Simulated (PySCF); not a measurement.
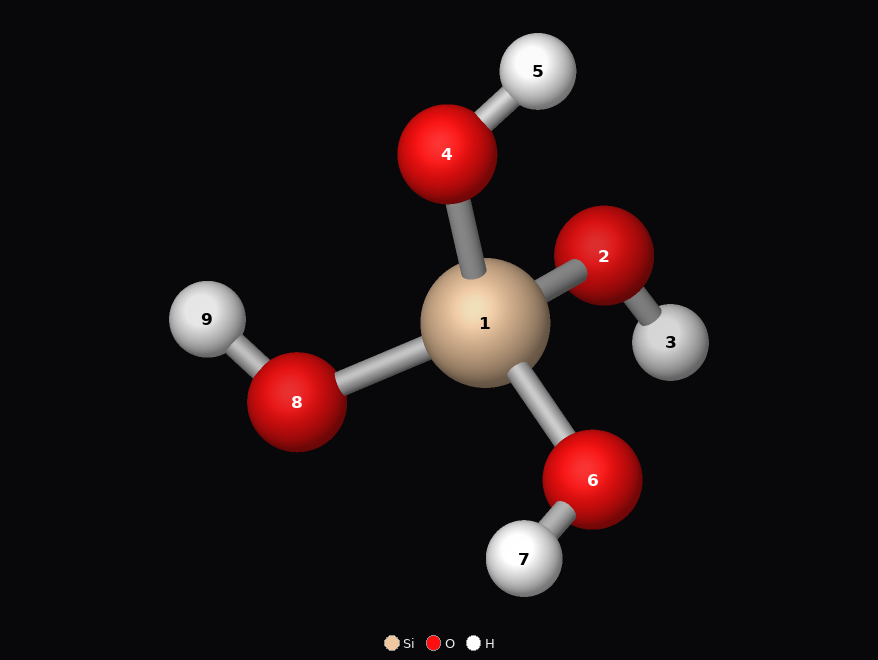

The computed structure is the end point of a PBE0-D3(BJ)/def2-SVP optimisation. No frequency run is at hand to confirm it as a minimum.

Give these bond angles: O2–Si1–O4, Si1–O2–H3.

| angle | degrees |
| --- | --- |
| O2–Si1–O4 | 106.3 |
| Si1–O2–H3 | 115.2 |

Time and hardware: the PBE0-D3(BJ)/def2-SVP geometry optimisation behind this (9 atoms in its input) took 69 s on one thread of Intel Xeon at 2.5 GHz, with a peak memory of 0.37 GiB. The host was shared, so the time is rough.
